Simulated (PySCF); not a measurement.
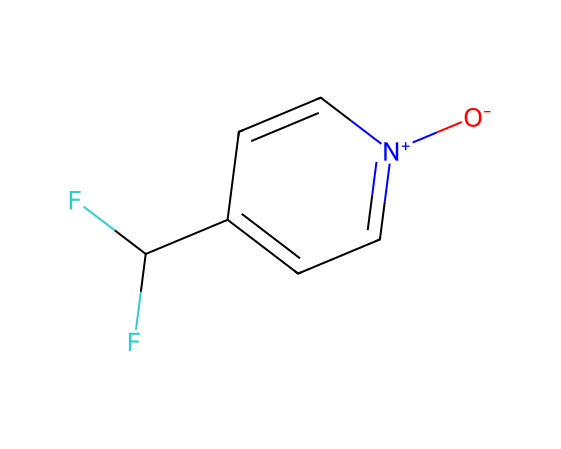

Computed geometry: GFN2-xTB optimisation. No frequency run is at hand to confirm it as a minimum. Method: CAM-B3LYP/def2-SVPD, gas phase (PySCF 2.14.0). Excitations: vertical, linear response.

**Give the HOMO–LUMO gap at this level.**

7.19 eV.

**What is the HOMO energy (Kohn–Sham orbital)?**

−8.07 eV.

**Estimate the lowest vertical singlet excitation.**

4.35 eV.

**Estimate the dipole moment.**

2.64 D.

The TDDFT CAM-B3LYP/def2-SVPD run behind this (15 atoms in its input) took 47 s (wall time) on one thread of Intel Xeon 6975P-C, with a peak memory of 1.1 GiB. The host was shared, so the time is rough.
